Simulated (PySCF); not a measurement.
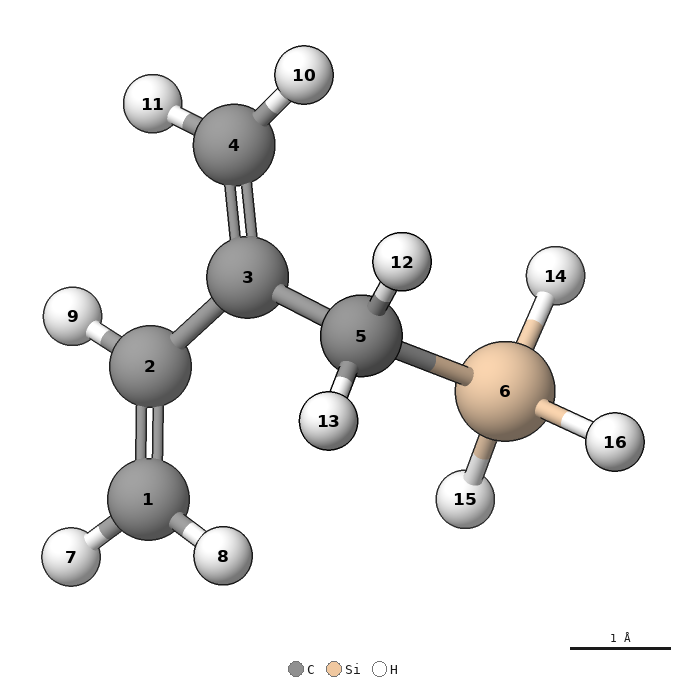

The geometry was computed by an optimisation with PBE0-D3(BJ)/def2-SVP. No frequency run is at hand to confirm it as a minimum.

Give these bond angles: C1–C2–C3, C1–C2–H9, C2–C3–C4, C2–C3–C5, C3–C2–H9, C3–C4–H10, C3–C4–H11, C3–C5–H12, C4–C3–C5, C5–Si6–H14, Si6–C5–H12, Si6–C5–H13.

```json
{"angle": "C1–C2–C3", "degrees": "126.6"}
{"angle": "C1–C2–H9", "degrees": "118.6"}
{"angle": "C2–C3–C4", "degrees": "119.1"}
{"angle": "C2–C3–C5", "degrees": "119.2"}
{"angle": "C3–C2–H9", "degrees": "114.9"}
{"angle": "C3–C4–H10", "degrees": "121.6"}
{"angle": "C3–C4–H11", "degrees": "121.0"}
{"angle": "C3–C5–H12", "degrees": "110.2"}
{"angle": "C4–C3–C5", "degrees": "121.6"}
{"angle": "C5–Si6–H14", "degrees": "109.5"}
{"angle": "Si6–C5–H12", "degrees": "106.4"}
{"angle": "Si6–C5–H13", "degrees": "108.6"}
```

The PBE0-D3(BJ)/def2-SVP geometry optimisation behind this (16 atoms in its input) took 38 s (wall time) on one thread (processor not recorded).
